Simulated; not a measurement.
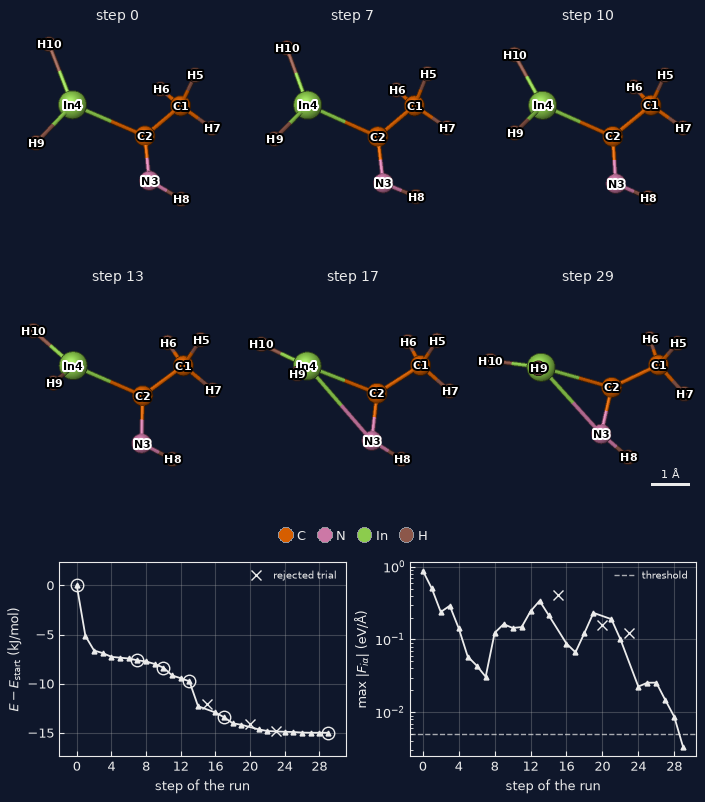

Frames of a relaxation of C2H6InN, marked on the history of the run. A ball-and-stick model, seen at a tilt.

The start comes from GFN2-xTB.

Method: RKS PBE0-D4/def2-TZVP. Set-up: force threshold 0.005 eV/Å; at most 150 steps.

Describe the path.

Answer. Over 26 accepted moves (29 points after the start) the energy falls by 15.0 kJ/mol. The largest force component goes from 0.88 to 0.0033 eV/Å. The line search rejected the trial steps at points 15, 20, 23 of the run, counted from 0. The largest move after the best rigid fit is that of H10, 1.77 Å. Largest moves by element: H 1.77 Å, N 0.69 Å, C 0.29 Å, In 0.07 Å. Near-neighbour distances that change, for instance: N3–In4 2.907 → 2.551 Å, C2–In4 2.237 → 2.161 Å, In4–H10 1.771 → 1.719 Å, C2–N3 1.254 → 1.273 Å. Bond angles that change, for instance: C1–C2–In4 122.5° → 141.8°, N3–C2–In4 109.5° → 92.2°, C2–In4–H10 124.7° → 117.1°. Among other motions, groups turn about C2–In4 by about 85°. From step 0 to 7: H10 moves most (0.23 Å), energy −7.62 kJ/mol. From step 7 to 10: H10 moves most (0.33 Å), energy −0.74 kJ/mol. From step 10 to 13: H10 moves most (0.56 Å), energy −1.39 kJ/mol. From step 13 to 17: H10 moves most (0.39 Å), energy −3.65 kJ/mol. From step 17 to 29: H10 moves most (0.45 Å), energy −1.58 kJ/mol.

Time and hardware: the PBE0-D4/def2-TZVP relaxation behind this (10 atoms in its input) took 2.2 min (wall time) on 4 threads of Arm Neoverse N1. Launch command: `dft run in.yaml --threads 4 --pin off --events-out ev --progress --plain --max-ram 10444MiB`. The host was shared, so the time is rough. The program was a development build.
